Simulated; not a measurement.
# Electrostatic potential of three layers of 1T-PtTe₂

Three layers of 1T-PtTe₂ between vacuum on both sides (PBE-D3(BJ), 12 × 12 k-points in the plane). The curve is the electrostatic potential energy of an electron, averaged over planes parallel to the surface; zero is the Fermi level.

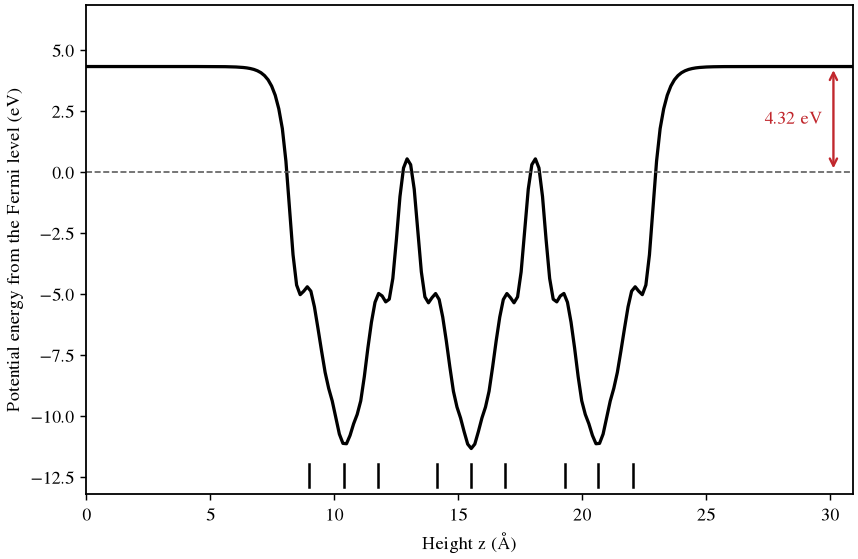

Away from the layers the potential is flat, and its height above the Fermi level is the work function: 4.32 eV on both faces. The ticks at the foot mark the nine atomic layers, 13.1 Å from the first to the last. Near the atoms the curve depends on how their cores are smoothed; only its flat parts count here. The sheet is a model: the run doesn't tell whether it can be made.

Values given without a source come from calculations.

The run (SCF, bands and DOS, PBE-D3(BJ), Te2Pt, 9 atoms, k-mesh 12×12×1, cutoff 420 eV) took 77 s on 4 threads of Arm Neoverse V1, shared host.
